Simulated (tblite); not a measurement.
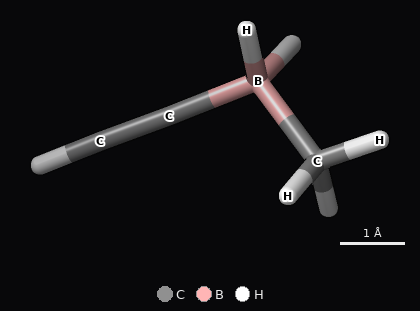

*The structure as given in the input (stick view, seen at a tilt).*

Bond lengths as drawn: B–C 1.57 to 1.65 Å, B–H 1.23 Å, C–C 1.20 Å and C–H 1.06 to 1.10 Å.

# Geometry relaxation of C3H6B (charge −1) (part 1 of 2)

The run: geometry relaxation of C3H6B, charge −1. Method and program: GFN2-xTB, R-SCC (tblite 0.8.0).

The geometry comes from this level: GFN2-xTB.

The input (run.py)
```python
# GFN2-xTB geometry optimisation
import json
import numpy as np
from tblite.interface import Calculator
from tblite.interface import symbols_to_numbers
from scipy.optimize import minimize

symbols = list(map(str, np.loadtxt("geom.xyz", skiprows=2, usecols=0, dtype=str, ndmin=1)))
numbers = np.array(symbols_to_numbers(symbols))
positions = np.loadtxt("geom.xyz", skiprows=2, usecols=(1, 2, 3), ndmin=2) / 0.529177210903

tb = Calculator("GFN2-xTB", numbers, positions, charge=-1, uhf=0)
tb.set("verbosity", 0)
tb.set("accuracy", 0.01)
last, frames, energies, grads = [None], [], [], []

def fun(x):
    tb.update(x.reshape(-1, 3))
    last[0] = tb.singlepoint(last[0])
    return float(last[0].get('energy')), last[0].get('gradient').ravel()

def show(x):
    e, g = fun(x)
    frames.append(x.reshape(-1, 3).tolist())
    energies.append(e)
    grads.append(g.reshape(-1, 3).tolist())
    print(f"{len(energies) - 1:4d} {e:16.9f} {np.abs(g).max():12.3e} {np.linalg.norm(g):12.3e}")

print("step      energy/Eh       max grad     grad norm")
show(positions.ravel())
opt = minimize(fun, positions.ravel(), jac=True, method="BFGS", callback=show, options={"gtol": 3e-05, "maxiter": 500})
print("converged:", opt.success, "-", opt.message)
fun(opt.x)
wfn = last[0]
final = opt.x.reshape(-1, 3)
print("final geometry (angstrom)")
for s, p in zip(symbols, final * 0.529177210903):
    print(f"{s:<2} {p[0]:12.6f} {p[1]:12.6f} {p[2]:12.6f}")
print(f"Energy: {wfn.get('energy') * 2625.4996:.8f} kJ/mol")
eps = np.atleast_2d(wfn.get("orbital-energies")) * 27.211386
occ = np.atleast_2d(wfn.get("orbital-occupations"))
filled = occ.sum(axis=0) if eps.shape[0] == 1 else occ[0]
homo = np.nonzero(filled > 0.5)[0].max()
print(f"HOMO {eps[0, homo]:.4f} eV")
if homo + 1 < eps.shape[1]:
    print(f"LUMO {eps[0, homo + 1]:.4f} eV, gap {eps[0, homo + 1] - eps[0, homo]:.4f} eV")
mu = wfn.get("dipole") * 2.541746
print(f"|mu|: {np.linalg.norm(mu):.4f} D, components " + " ".join(f"{c:.4f}" for c in mu))
q = wfn.get("charges")
print("Charges:", " ".join(f"{s}{i + 1}={c:+.4f}" for i, (s, c) in enumerate(zip(symbols, q))))
out = {k: np.asarray(wfn.get(k)).tolist() for k in ("energy", "gradient", "charges", "dipole", "orbital-energies", "orbital-occupations")}
out.update(symbols=symbols, positions=(positions * 0.529177210903).tolist(), final=final.tolist(), frames=frames, step_energies=energies, grads=grads, success=bool(opt.success))
json.dump(out, open("results.json", "w"))
```

File geom.xyz
```
10
start geometry
C     -1.545340     1.062300    -1.473310
C     -0.570980     0.725760    -0.850010
B      0.715940     0.319890    -0.040190
C      0.347100    -0.944320     0.961420
H     -2.412800     1.333210    -2.020570
H      1.095460     1.285990     0.618600
H      1.599820    -0.007810    -0.829060
H      0.008250    -1.825630     0.407410
H     -0.449130    -0.691590     1.669050
H      1.211680    -1.257800     1.556670
```

Command:
```bash
python run.py
```

Log
```
step      energy/Eh       max grad     grad norm
   0    -10.826726388    6.657e-04    9.100e-04
   1    -10.826729755    4.185e-04    8.493e-04
   2    -10.826732663    9.659e-04    1.693e-03
   3    -10.826733290    5.477e-04    1.060e-03
   4    -10.826733637    1.422e-04    3.486e-04
   5    -10.826733777    1.153e-04    2.606e-04
   6    -10.826733923    1.880e-04    3.263e-04
   7    -10.826734031    1.461e-04    2.832e-04
   8    -10.826734106    9.585e-05    1.704e-04
   9    -10.826734143    4.507e-05    1.231e-04
  10    -10.826734166    5.024e-05    1.208e-04
  11    -10.826734186    5.581e-05    1.161e-04
  12    -10.826734208    7.084e-05    1.137e-04
  13    -10.826734234    5.788e-05    1.254e-04
  14    -10.826734261    5.204e-05    1.357e-04
  15    -10.826734288    4.750e-05    1.281e-04
  16    -10.826734313    6.469e-05    1.212e-04
  17    -10.826734343    8.363e-05    1.447e-04
  18    -10.826734389    8.667e-05    2.001e-04
  19    -10.826734463    1.268e-04    2.531e-04
  20    -10.826734560    1.315e-04    2.524e-04
  21    -10.826734629    8.395e-05    1.775e-04
  22    -10.826734668    6.091e-05    1.214e-04
  23    -10.826734692    7.148e-05    1.236e-04
  24    -10.826734719    6.513e-05    1.341e-04
  25    -10.826734746    5.208e-05    1.201e-04
  26    -10.826734766    3.642e-05    8.905e-05
  27    -10.826734778    3.598e-05    7.910e-05
  28    -10.826734790    3.719e-05    8.813e-05
  29    -10.826734805    4.232e-05    1.041e-04
  30    -10.826734827    5.403e-05    1.176e-04
  31    -10.826734853    4.801e-05    1.266e-04
  32    -10.826734883    6.050e-05    1.347e-04
  33    -10.826734916    5.682e-05    1.391e-04
  34    -10.826734949    4.751e-05    1.320e-04
  35    -10.826734977    5.535e-05    1.176e-04
  36    -10.826735000    4.394e-05    1.099e-04
  37    -10.826735022    5.206e-05    1.089e-04
  38    -10.826735042    4.504e-05    1.033e-04
  39    -10.826735059    4.496e-05    8.958e-05
  40    -10.826735072    4.045e-05    7.604e-05
  41    -10.826735081    2.205e-05    6.356e-05
converged: True - Optimization terminated successfully.
final geometry (angstrom)
C     -1.546820     1.051908    -1.474157
C     -0.568438     0.730916    -0.849019
B      0.717330     0.322428    -0.038611
C      0.345902    -0.943182     0.960494
H     -2.412092     1.329632    -2.021418
H      1.097569     1.286533     0.622004
H      1.601105    -0.005185    -0.827352
H     -0.000997    -1.820271     0.404805
H     -0.445187    -0.688592     1.673086
H      1.211627    -1.264188     1.550177
Energy: -28425.58862358 kJ/mol
HOMO -4.2848 eV
LUMO 1.9921 eV, gap 6.2769 eV
|mu|: 2.5027 D, components -1.4859 -1.7317 1.0281
Charges: C1=-0.1860 C2=-0.1362 B3=+0.1680 C4=-0.1382 H5=-0.0469 H6=-0.2450 H7=-0.2450 H8=-0.0557 H9=-0.0556 H10=-0.0594
```

Trajectory as extended XYZ (Å, eV, eV/Å), 42 frames, from step=0 to step=41
```
10
Properties=species:S:1:pos:R:3:forces:R:3 step=0 energy=-294.61023
C    -1.5453    1.0623   -1.4733   -0.0093  -0.0342  -0.0023
C    -0.5710    0.7258   -0.8500    0.0054   0.0239  -0.0006
B     0.7159    0.3199   -0.0402    0.0033   0.0001   0.0010
C     0.3471   -0.9443    0.9614   -0.0038   0.0000   0.0029
H    -2.4128    1.3332   -2.0206    0.0050   0.0148   0.0010
H     1.0955    1.2860    0.6186   -0.0021  -0.0037  -0.0025
H     1.5998   -0.0078   -0.8291   -0.0024   0.0008   0.0013
H     0.0083   -1.8256    0.4074    0.0000   0.0009   0.0001
H    -0.4491   -0.6916    1.6690    0.0031  -0.0010  -0.0008
H     1.2117   -1.2578    1.5567    0.0009  -0.0014  -0.0003
10
Properties=species:S:1:pos:R:3:forces:R:3 step=1 energy=-294.61032
C    -1.5458    1.0605   -1.4734   -0.0196  -0.0215  -0.0100
C    -0.5707    0.7270   -0.8500    0.0207   0.0095   0.0103
B     0.7161    0.3199   -0.0401   -0.0052   0.0011  -0.0007
C     0.3469   -0.9443    0.9616    0.0082  -0.0014  -0.0050
H    -2.4125    1.3340   -2.0205    0.0024   0.0117  -0.0001
H     1.0954    1.2858    0.6185    0.0015  -0.0004   0.0014
H     1.5997   -0.0078   -0.8290   -0.0001  -0.0005  -0.0003
H     0.0083   -1.8256    0.4074   -0.0011   0.0004   0.0001
H    -0.4490   -0.6916    1.6690   -0.0047   0.0013   0.0058
H     1.2117   -1.2579    1.5567   -0.0020  -0.0003  -0.0015
10
Properties=species:S:1:pos:R:3:forces:R:3 step=2 energy=-294.61040
C    -1.5473    1.0566   -1.4739    0.0497  -0.0237   0.0316
C    -0.5696    0.7296   -0.8498   -0.0399   0.0090  -0.0252
B     0.7163    0.3199   -0.0401   -0.0101   0.0019  -0.0002
C     0.3468   -0.9444    0.9617    0.0161  -0.0002  -0.0122
H    -2.4120    1.3357   -2.0204   -0.0112   0.0069  -0.0077
H     1.0952    1.2854    0.6183    0.0088   0.0058   0.0090
H     1.5995   -0.0077   -0.8289    0.0039  -0.0025  -0.0031
H     0.0082   -1.8255    0.4074   -0.0029  -0.0012  -0.0007
H    -0.4488   -0.6917    1.6691   -0.0109   0.0030   0.0107
H     1.2118   -1.2580    1.5566   -0.0034   0.0009  -0.0023
10
Properties=species:S:1:pos:R:3:forces:R:3 step=3 energy=-294.61042
C    -1.5472    1.0556   -1.4738   -0.0282   0.0067  -0.0184
C    -0.5697    0.7302   -0.8500    0.0263  -0.0172   0.0180
B     0.7162    0.3200   -0.0400   -0.0100   0.0039  -0.0026
C     0.3469   -0.9444    0.9616    0.0051   0.0028  -0.0070
H    -2.4120    1.3362   -2.0205    0.0031   0.0002   0.0015
H     1.0952    1.2854    0.6183    0.0087   0.0056   0.0090
H     1.5995   -0.0077   -0.8289    0.0029  -0.0019  -0.0030
H     0.0082   -1.8255    0.4074   -0.0025  -0.0014  -0.0011
H    -0.4489   -0.6917    1.6692   -0.0046   0.0010   0.0052
H     1.2117   -1.2580    1.5566   -0.0009   0.0004  -0.0015
10
Properties=species:S:1:pos:R:3:forces:R:3 step=4 energy=-294.61043
C    -1.5471    1.0560   -1.4738   -0.0053  -0.0029  -0.0036
C    -0.5697    0.7298   -0.8499    0.0032  -0.0069   0.0030
B     0.7161    0.3200   -0.0401   -0.0046   0.0032  -0.0010
C     0.3469   -0.9444    0.9616    0.0012   0.0022  -0.0037
H    -2.4120    1.3360   -2.0205    0.0007   0.0018  -0.0001
H     1.0953    1.2855    0.6184    0.0073   0.0040   0.0073
H     1.5995   -0.0077   -0.8289    0.0018  -0.0013  -0.0021
H     0.0082   -1.8255    0.4074   -0.0020  -0.0006  -0.0009
H    -0.4489   -0.6917    1.6692   -0.0017   0.0002   0.0026
H     1.2117   -1.2580    1.5566   -0.0005   0.0003  -0.0016
10
Properties=species:S:1:pos:R:3:forces:R:3 step=5 energy=-294.61043
C    -1.5472    1.0559   -1.4738    0.0020  -0.0050   0.0011
C    -0.5697    0.7297   -0.8499   -0.0056  -0.0032  -0.0024
B     0.7160    0.3200   -0.0401    0.0000   0.0029   0.0001
C     0.3470   -0.9443    0.9615   -0.0023   0.0015  -0.0006
H    -2.4120    1.3360   -2.0205    0.0004   0.0016  -0.0003
H     1.0955    1.2855    0.6185    0.0059   0.0024   0.0057
H     1.5995   -0.0078   -0.8289    0.0006  -0.0005  -0.0012
H     0.0081   -1.8255    0.4074   -0.0015   0.0002  -0.0007
H    -0.4490   -0.6917    1.6693    0.0007  -0.0005   0.0003
H     1.2117   -1.2580    1.5565   -0.0002   0.0004  -0.0019
10
Properties=species:S:1:pos:R:3:forces:R:3 step=6 energy=-294.61044
C    -1.5473    1.0556   -1.4739    0.0050  -0.0047   0.0030
C    -0.5697    0.7297   -0.8499   -0.0097  -0.0007  -0.0049
B     0.7159    0.3201   -0.0401    0.0049   0.0023   0.0015
C     0.3470   -0.9443    0.9614   -0.0048   0.0004   0.0022
H    -2.4120    1.3362   -2.0205    0.0003   0.0006  -0.0004
H     1.0957    1.2856    0.6188    0.0039   0.0002   0.0031
H     1.5996   -0.0078   -0.8290   -0.0010   0.0005   0.0001
H     0.0081   -1.8255    0.4074   -0.0011   0.0015  -0.0004
H    -0.4490   -0.6917    1.6694    0.0027  -0.0009  -0.0018
H     1.2117   -1.2580    1.5565   -0.0003   0.0007  -0.0024
10
Properties=species:S:1:pos:R:3:forces:R:3 step=7 energy=-294.61044
C    -1.5474    1.0552   -1.4739    0.0038  -0.0027   0.0021
C    -0.5697    0.7296   -0.8499   -0.0075  -0.0002  -0.0034
B     0.7159    0.3203   -0.0401    0.0066   0.0013   0.0022
C     0.3469   -0.9442    0.9613   -0.0041  -0.0004   0.0028
H    -2.4119    1.3363   -2.0205   -0.0001  -0.0003  -0.0006
H     1.0959    1.2857    0.6190    0.0021  -0.0016   0.0008
H     1.5996   -0.0078   -0.8290   -0.0020   0.0014   0.0010
H     0.0080   -1.8255    0.4073   -0.0009   0.0025  -0.0003
H    -0.4490   -0.6917    1.6694    0.0027  -0.0007  -0.0021
H     1.2117   -1.2580    1.5564   -0.0005   0.0009  -0.0026
10
Properties=species:S:1:pos:R:3:forces:R:3 step=8 energy=-294.61044
C    -1.5474    1.0549   -1.4740    0.0011  -0.0006   0.0003
C    -0.5698    0.7295   -0.8499   -0.0022  -0.0004  -0.0001
B     0.7160    0.3204   -0.0401    0.0049   0.0001   0.0022
C     0.3468   -0.9442    0.9613   -0.0014  -0.0005   0.0015
H    -2.4119    1.3364   -2.0205   -0.0006  -0.0011  -0.0008
H     1.0962    1.2858    0.6192    0.0009  -0.0025  -0.0007
H     1.5996   -0.0078   -0.8291   -0.0021   0.0017   0.0015
H     0.0079   -1.8255    0.4073   -0.0010   0.0027  -0.0006
H    -0.4490   -0.6917    1.6694    0.0011   0.0000  -0.0010
H     1.2116   -1.2580    1.5563   -0.0005   0.0006  -0.0023
10
Properties=species:S:1:pos:R:3:forces:R:3 step=9 energy=-294.61045
C    -1.5475    1.0548   -1.4740   -0.0005   0.0003  -0.0006
C    -0.5699    0.7295   -0.8499    0.0013  -0.0006   0.0020
B     0.7161    0.3205   -0.0400    0.0018  -0.0006   0.0016
C     0.3468   -0.9441    0.9613    0.0006   0.0001  -0.0001
H    -2.4119    1.3365   -2.0205   -0.0007  -0.0014  -0.0009
H     1.0963    1.2858    0.6193    0.0006  -0.0023  -0.0009
H     1.5995   -0.0078   -0.8291   -0.0014   0.0016   0.0012
H     0.0079   -1.8254    0.4073   -0.0013   0.0023  -0.0009
H    -0.4489   -0.6917    1.6694   -0.0003   0.0006   0.0002
H     1.2116   -1.2580    1.5562   -0.0001   0.0001  -0.0016
10
Properties=species:S:1:pos:R:3:forces:R:3 step=10 energy=-294.61045
C    -1.5475    1.0548   -1.4740   -0.0007   0.0003  -0.0008
C    -0.5699    0.7294   -0.8499    0.0025  -0.0002   0.0026
B     0.7161    0.3205   -0.0400   -0.0010  -0.0009   0.0008
C     0.3468   -0.9441    0.9613    0.0014   0.0007  -0.0009
H    -2.4119    1.3364   -2.0206   -0.0004  -0.0016  -0.0006
H     1.0964    1.2857    0.6193    0.0006  -0.0017  -0.0006
H     1.5995   -0.0077   -0.8290   -0.0006   0.0012   0.0008
H     0.0078   -1.8253    0.4073   -0.0014   0.0017  -0.0012
H    -0.4489   -0.6917    1.6694   -0.0009   0.0009   0.0009
H     1.2116   -1.2579    1.5561    0.0004  -0.0004  -0.0009
10
Properties=species:S:1:pos:R:3:forces:R:3 step=11 energy=-294.61045
C    -1.5475    1.0548   -1.4740   -0.0003   0.0000  -0.0003
C    -0.5699    0.7294   -0.8498    0.0020   0.0005   0.0021
B     0.7162    0.3205   -0.0399   -0.0029  -0.0007  -0.0001
C     0.3468   -0.9441    0.9613    0.0011   0.0010  -0.0010
H    -2.4119    1.3364   -2.0206    0.0003  -0.0018  -0.0002
H     1.0964    1.2857    0.6193    0.0007  -0.0008  -0.0001
H     1.5995   -0.0077   -0.8290    0.0003   0.0007   0.0002
H     0.0078   -1.8253    0.4072   -0.0014   0.0012  -0.0013
H    -0.4489   -0.6917    1.6694   -0.0008   0.0009   0.0010
H     1.2116   -1.2579    1.5560    0.0008  -0.0009  -0.0003
10
Properties=species:S:1:pos:R:3:forces:R:3 step=12 energy=-294.61045
C    -1.5474    1.0547   -1.4740    0.0006  -0.0003   0.0003
C    -0.5699    0.7293   -0.8498    0.0005   0.0014   0.0010
B     0.7162    0.3205   -0.0398   -0.0036  -0.0002  -0.0009
C     0.3468   -0.9441    0.9613    0.0001   0.0008  -0.0004
H    -2.4120    1.3363   -2.0206    0.0012  -0.0021   0.0003
H     1.0965    1.2856    0.6193    0.0007   0.0001   0.0005
H     1.5994   -0.0076   -0.8290    0.0009   0.0001  -0.0004
H     0.0077   -1.8252    0.4072   -0.0013   0.0008  -0.0013
H    -0.4489   -0.6916    1.6695   -0.0001   0.0008   0.0007
H     1.2116   -1.2579    1.5560    0.0010  -0.0013   0.0002
10
Properties=species:S:1:pos:R:3:forces:R:3 step=13 energy=-294.61045
C    -1.5474    1.0547   -1.4740    0.0012  -0.0005   0.0008
C    -0.5699    0.7293   -0.8497   -0.0013   0.0022  -0.0002
B     0.7162    0.3205   -0.0398   -0.0030   0.0006  -0.0014
C     0.3468   -0.9440    0.9613   -0.0010   0.0001   0.0005
H    -2.4119    1.3362   -2.0207    0.0018  -0.0023   0.0007
H     1.0966    1.2855    0.6194    0.0004   0.0009   0.0009
H     1.5994   -0.0076   -0.8289    0.0012  -0.0004  -0.0009
H     0.0076   -1.8250    0.4071   -0.0010   0.0004  -0.0011
H    -0.4489   -0.6916    1.6695    0.0009   0.0006   0.0003
H     1.2117   -1.2580    1.5559    0.0007  -0.0015   0.0003
10
Properties=species:S:1:pos:R:3:forces:R:3 step=14 energy=-294.61045
C    -1.5474    1.0545   -1.4740    0.0014  -0.0004   0.0011
C    -0.5699    0.7293   -0.8496   -0.0023   0.0027  -0.0010
B     0.7162    0.3205   -0.0397   -0.0010   0.0014  -0.0014
C     0.3468   -0.9440    0.9613   -0.0018  -0.0008   0.0012
H    -2.4119    1.3361   -2.0207    0.0017  -0.0024   0.0006
H     1.0968    1.2854    0.6194    0.0000   0.0015   0.0011
H     1.5994   -0.0075   -0.8289    0.0011  -0.0009  -0.0011
H     0.0074   -1.8248    0.4069   -0.0008   0.0002  -0.0006
H    -0.4489   -0.6915    1.6695    0.0017   0.0003   0.0000
H     1.2117   -1.2580    1.5557    0.0000  -0.0016   0.0001
10
Properties=species:S:1:pos:R:3:forces:R:3 step=15 energy=-294.61045
C    -1.5474    1.0544   -1.4740    0.0008   0.0000   0.0008
C    -0.5699    0.7294   -0.8495   -0.0019   0.0024  -0.0010
B     0.7161    0.3205   -0.0397    0.0015   0.0018  -0.0008
C     0.3467   -0.9439    0.9613   -0.0016  -0.0013   0.0012
H    -2.4118    1.3359   -2.0207    0.0008  -0.0021   0.0000
H     1.0969    1.2853    0.6195   -0.0005   0.0018   0.0011
H     1.5993   -0.0074   -0.8289    0.0006  -0.0011  -0.0012
H     0.0073   -1.8247    0.4068   -0.0006  -0.0001  -0.0001
H    -0.4489   -0.6915    1.6696    0.0019   0.0001   0.0002
H     1.2117   -1.2581    1.5556   -0.0009  -0.0015  -0.0003
10
Properties=species:S:1:pos:R:3:forces:R:3 step=16 energy=-294.61045
C    -1.5474    1.0543   -1.4740   -0.0001   0.0005   0.0003
C    -0.5700    0.7295   -0.8494   -0.0003   0.0017  -0.0002
B     0.7161    0.3205   -0.0397    0.0033   0.0017   0.0001
C     0.3467   -0.9439    0.9613   -0.0007  -0.0011   0.0003
H    -2.4118    1.3357   -2.0207   -0.0006  -0.0016  -0.0008
H     1.0971    1.2853    0.6196   -0.0009   0.0018   0.0009
H     1.5993   -0.0074   -0.8289   -0.0001  -0.0011  -0.0010
H     0.0071   -1.8245    0.4067   -0.0007  -0.0004   0.0003
H    -0.4489   -0.6914    1.6696    0.0016   0.0001   0.0006
H     1.2117   -1.2582    1.5555   -0.0016  -0.0015  -0.0006
10
Properties=species:S:1:pos:R:3:forces:R:3 step=17 energy=-294.61045
C    -1.5474    1.0542   -1.4740   -0.0010   0.0009  -0.0003
C    -0.5700    0.7296   -0.8492    0.0019   0.0008   0.0008
B     0.7160    0.3206   -0.0397    0.0043   0.0012   0.0012
C     0.3466   -0.9439    0.9613    0.0006  -0.0004  -0.0010
H    -2.4117    1.3355   -2.0208   -0.0022  -0.0011  -0.0017
H     1.0972    1.2853    0.6197   -0.0011   0.0018   0.0006
H     1.5993   -0.0073   -0.8289   -0.0007  -0.0009  -0.0007
H     0.0069   -1.8244    0.4066   -0.0008  -0.0008   0.0007
H    -0.4488   -0.6913    1.6697    0.0008   0.0000   0.0012
H     1.2117   -1.2583    1.5554   -0.0019  -0.0015  -0.0008
10
Properties=species:S:1:pos:R:3:forces:R:3 step=18 energy=-294.61045
C    -1.5473    1.0541   -1.4740   -0.0019   0.0012  -0.0008
C    -0.5700    0.7298   -0.8491    0.0045  -0.0003   0.0017
B     0.7161    0.3207   -0.0396    0.0044   0.0002   0.0023
C     0.3466   -0.9439    0.9613    0.0022   0.0010  -0.0027
H    -2.4117    1.3351   -2.0209   -0.0037  -0.0004  -0.0025
H     1.0973    1.2853    0.6198   -0.0010   0.0016   0.0003
H     1.5993   -0.0073   -0.8290   -0.0012  -0.0005  -0.0003
H     0.0066   -1.8241    0.4064   -0.0010  -0.0011   0.0011
H    -0.4486   -0.6912    1.6698   -0.0002   0.0000   0.0018
H     1.2117   -1.2585    1.5552   -0.0020  -0.0017  -0.0008
10
Properties=species:S:1:pos:R:3:forces:R:3 step=19 energy=-294.61045
C    -1.5473    1.0539   -1.4740   -0.0025   0.0012  -0.0011
C    -0.5699    0.7301   -0.8488    0.0065  -0.0012   0.0020
B     0.7162    0.3210   -0.0396    0.0032  -0.0009   0.0033
C     0.3464   -0.9438    0.9613    0.0035   0.0026  -0.0043
H    -2.4116    1.3344   -2.0210   -0.0046   0.0002  -0.0028
H     1.0976    1.2854    0.6201   -0.0006   0.0014  -0.0001
H     1.5993   -0.0072   -0.8290   -0.0016   0.0002   0.0003
H     0.0061   -1.8238    0.4061   -0.0013  -0.0013   0.0016
H    -0.4484   -0.6910    1.6701   -0.0010  -0.0002   0.0019
H     1.2116   -1.2589    1.5549   -0.0016  -0.0020  -0.0008
```

The tblite run behind this (10 atoms in its input) took 0.75 s of wall time on one thread of Intel Xeon at 2.7 GHz. The host was shared with other jobs.
